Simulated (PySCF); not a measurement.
# C2H10BN2P: NMR shielding calculation

C2H10BN2P, computed with GIAO PBE0/pcSseg-1 NMR shielding, non-relativistic, gas phase (PySCF 2.14.0).

Some settings of this run were made unusual or wrong on purpose. The geometry comes from this level: GFN2-xTB. Figures and captions count atoms from 1; the log counts them from 0 in places.

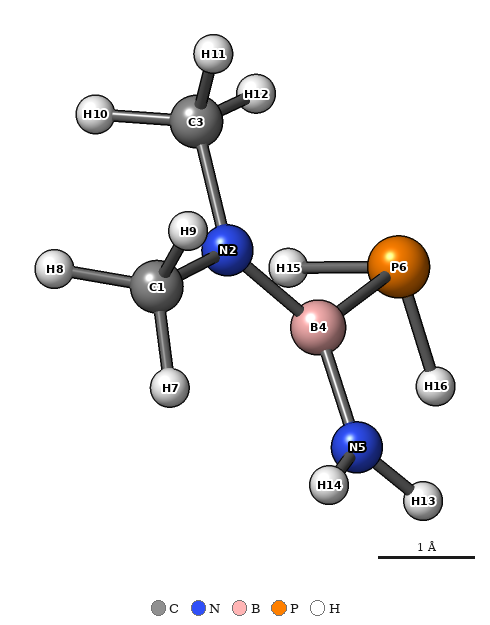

Fig. 1: The input geometry (ball-and-stick view, seen at a tilt; atoms are numbered from 1 in the order of the input). Bond lengths as drawn: B–N 1.40 Å, B–P 1.94 Å, C–H 1.09 to 1.10 Å, C–N 1.44 to 1.45 Å, H–N 1.00 Å and H–P 1.39 Å.

### The input
```
{"job": {"kind": "nmr", "xc": "PBE0", "basis": "pcSseg-1", "pop": true, "scf": {"damp": 0.9, "max_cycle": 74}}, "charge": 0, "multiplicity": 1}
C      1.640678     0.580136    -0.569542
N      0.526743    -0.014059     0.133592
C      0.975022    -0.888739     1.191468
B     -0.827101     0.245678    -0.134428
N     -1.247216     1.199546    -1.075204
P     -2.201226    -0.704230     0.850999
H      1.297961     1.112714    -1.451956
H      2.339800    -0.199369    -0.889523
H      2.183769     1.280546     0.075857
H      1.532201    -1.740591     0.784256
H      1.633702    -0.348043     1.879837
H      0.121090    -1.263948     1.754096
H     -2.218265     1.389839    -1.246527
H     -0.636405     1.817852    -1.579227
H     -1.912865    -1.958795     0.336334
H     -3.215485    -0.499593    -0.071443
```

The first line tells a small driver script what to run in PySCF; the rest is the geometry in Å.

Run on 1 CPU thread, shared host.

Launched with:
```bash
OMP_NUM_THREADS=1 python <driver script> task.json out
```

### Output
```
damping 0.90 in the first 6 cycles
final grid: 121256 points
cycle   1  E = -557.5284720902  dE =  5.677e-01  |g| = 4.337e-01  |ddm| = 3.341e+00
cycle   2  E = -557.5457940701  dE = -1.732e-02  |g| = 3.417e-01  |ddm| = 8.092e-02
cycle   3  E = -557.5564817211  dE = -1.069e-02  |g| = 2.713e-01  |ddm| = 6.477e-02
cycle   4  E = -557.5631598423  dE = -6.678e-03  |g| = 2.174e-01  |ddm| = 5.208e-02
cycle   5  E = -557.5673922352  dE = -4.232e-03  |g| = 1.759e-01  |ddm| = 4.209e-02
cycle   6  E = -557.5687218637  dE = -1.330e-03  |g| = 1.774e-01  |ddm| = 3.455e-01
cycle   7  E = -557.5649391229  dE =  3.783e-03  |g| = 2.238e-01  |ddm| = 3.294e-01
cycle   8  E = -557.5759524559  dE = -1.101e-02  |g| = 1.628e-02  |ddm| = 1.752e-01
cycle   9  E = -557.5760183816  dE = -6.593e-05  |g| = 2.726e-03  |ddm| = 1.891e-02
cycle  10  E = -557.5760198566  dE = -1.475e-06  |g| = 6.273e-04  |ddm| = 3.030e-03
cycle  11  E = -557.5760199667  dE = -1.101e-07  |g| = 1.698e-04  |ddm| = 1.012e-03
cycle  12  E = -557.5760199726  dE = -5.888e-09  |g| = 3.709e-05  |ddm| = 1.985e-04
cycle  13  E = -557.5760199729  dE = -3.379e-10  |g| = 1.333e-05  |ddm| = 4.540e-05
converged SCF energy = -557.5760199729

GIAO shielding tensors (ppm)
atom      isotropic    diamagn.    paramagn.     s11        s22        s33       span
  0 C      149.297     246.157     -96.860    123.971    139.466    184.455     60.484
  1 N      188.142     325.259    -137.117    113.122    218.367    232.936    119.814
  2 C      142.321     246.306    -103.985    119.927    125.307    181.731     61.804
  3 B       72.904     197.929    -125.025     51.542     62.701    104.469     52.927
  4 N      193.895     318.250    -124.355    144.917    201.148    235.621     90.704
  5 P      579.872     968.436    -388.564    492.086    609.609    637.921    145.835
  6 H       28.745      31.928      -3.183     23.351     29.171     33.713     10.363
  7 H       29.334      29.894      -0.560     25.177     26.870     35.956     10.779
  8 H       29.189      29.697      -0.509     24.802     26.673     36.092     11.290
  9 H       29.109      30.122      -1.013     25.369     26.502     35.456     10.086
 10 H       29.138      29.680      -0.542     25.377     26.346     35.690     10.312
 11 H       28.598      30.977      -2.379     22.441     31.354     32.000      9.559
 12 H       29.208      32.192      -2.984     22.219     28.160     37.244     15.025
 13 H       29.293      33.196      -3.904     22.178     27.489     38.211     16.033
 14 H       30.221      31.218      -0.998     25.075     28.699     36.889     11.813
 15 H       30.851      31.553      -0.702     25.531     28.708     38.315     12.784
```

### What the run reported

```json
{"quantity": "outcome", "value": "converged"}
{"quantity": "total energy", "value": "−557.576020 hartree"}
{"quantity": "HOMO", "value": "−6.35 eV"}
{"quantity": "LUMO", "value": "1.02 eV"}
{"quantity": "dipole moment", "value": "2.65 D"}
{"quantity": "isotropic shielding, C", "value": "142.3 to 149.3 ppm"}
{"quantity": "isotropic shielding, N", "value": "188.1 to 193.9 ppm"}
{"quantity": "isotropic shielding, B", "value": "72.9 ppm"}
{"quantity": "isotropic shielding, P", "value": "579.9 ppm"}
{"quantity": "isotropic shielding, H", "value": "28.6 to 30.9 ppm"}
{"quantity": "wall time", "value": "12 s"}
{"quantity": "peak memory", "value": "0.87 GiB"}
```

Some settings of this run were drawn to be unusual or wrong. It converged; results that depend on the unusual settings are not reference values.

Hardware used: one thread of AMD EPYC 9R45. The machine was shared with other jobs.
